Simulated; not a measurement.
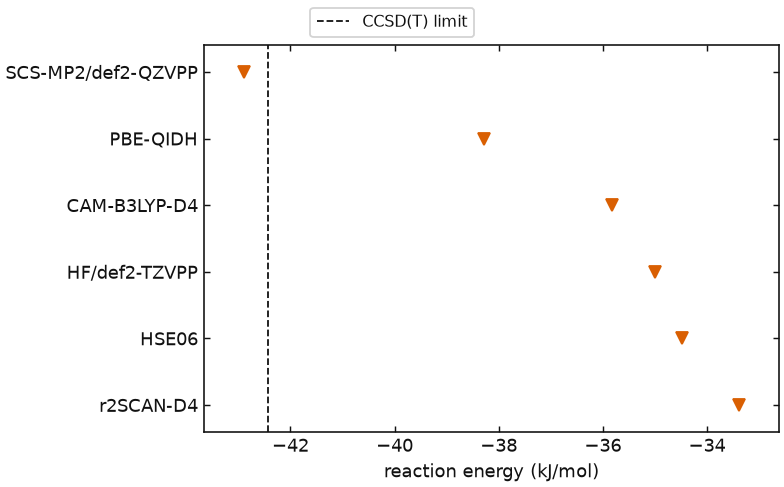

Electronic reaction energy of C₂H₉GaS (C[S+](C)[GaH3-]) → C₂H₉GaS ([CH3][GaH-]([CH3])[SH2+]) (SMILES in brackets) at several levels (functionals in def2-TZVPP unless a basis is named), isolated molecules at PBE0-D4 triple-zeta geometries, minima by their frequencies, no zero-point or thermal terms. The line is frozen-core CCSD(T) at the basis limit (MP2 extrapolated from triple and quadruple zeta, plus CCSD(T) less MP2 in a smaller set). PBE-QIDH holds a correlation term that converges slowly with the basis, so part of the distance to the limit is basis error. No dispersion term is added to PBE-QIDH and HSE06. The distance of SCS-MP2/def2-QZVPP to the limit includes basis error. The limit lies 5.4 kJ/mol from CCSD(T)/def2-TZVPP, so the line itself is uncertain by a part of that.

> What do zero-point energy and temperature add?

Zero-point change −4.8 kJ/mol; at 298.15 K and 1 bar the CCSD(T) limit plus thermal terms gives an enthalpy of reaction of −43.4 and a free energy of −52.9 kJ/mol (harmonic PBE0-D4 modes, ideal gas).

> Which level comes closest to the line (CCSD(T) limit), and which misses most?

Closest SCS-MP2/def2-QZVPP (−42.9 kJ/mol), against −42.4 kJ/mol; farthest r2SCAN-D4 (−33.4 kJ/mol).

Known limits of this run: no scalar relativity up to krypton; outer-core shells are correlated without core-valence functions, which makes the correlated values less sure.
